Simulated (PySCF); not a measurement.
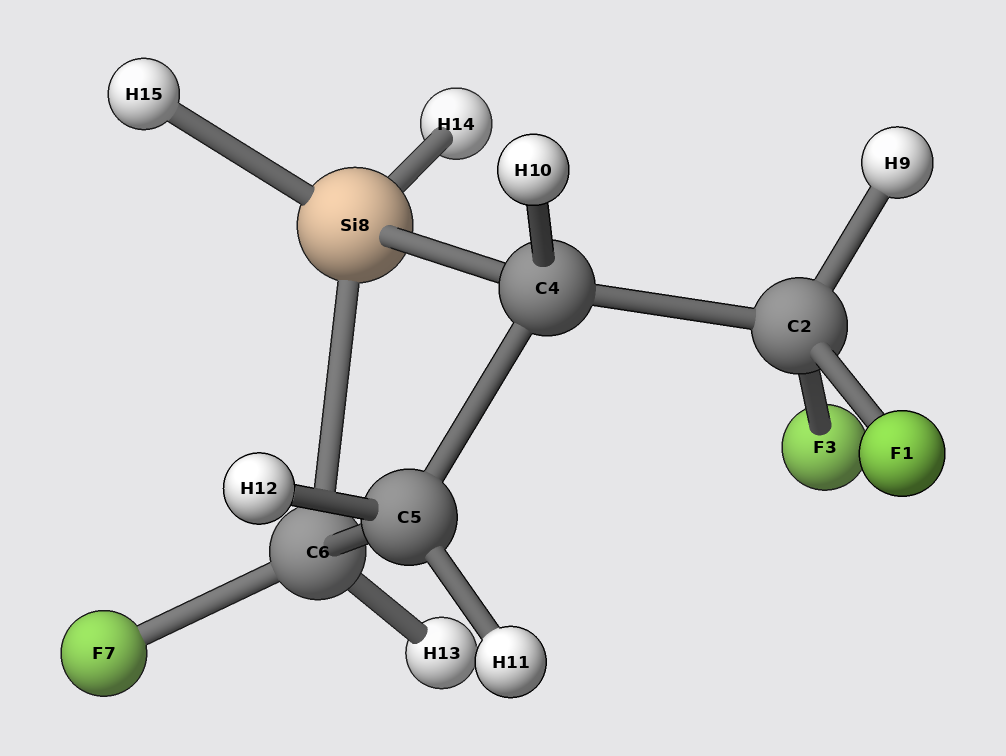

The computed structure is the end point of a PBE0-D3(BJ)/def2-SVP optimisation. No frequency run is at hand to confirm it as a minimum. Properties computed with B3LYP/pcJ-1 indirect spin-spin coupling, non-relativistic, gas phase (PySCF 2.14.0). Isotopes: 13C, 19F, 1H, 29Si.

Give the spin–spin coupling constants of these pairs, with the number of bonds between them: C2/Si8, C5/Si8, F7/Si8, F3/Si8, F7/H12.

```json
{"pair": "C2, Si8", "bonds apart": "2", "J (Hz)": "−0.5"}
{"pair": "C5, Si8", "bonds apart": "2", "J (Hz)": "9.3"}
{"pair": "F7, Si8", "bonds apart": "2", "J (Hz)": "−29.0"}
{"pair": "F3, Si8", "bonds apart": "3", "J (Hz)": "−5.0"}
{"pair": "F7, H12", "bonds apart": "3", "J (Hz)": "22.6"}
```

Density functionals are unreliable for couplings to fluorine, so those rows may be far off.

Run time: the B3LYP/pcJ-1 indirect spin-spin coupling run behind this (15 atoms in its input) needed 3 min on one thread of Arm Neoverse N1, with a peak memory of 1.2 GiB. The host was shared with other jobs, which can slow a run.
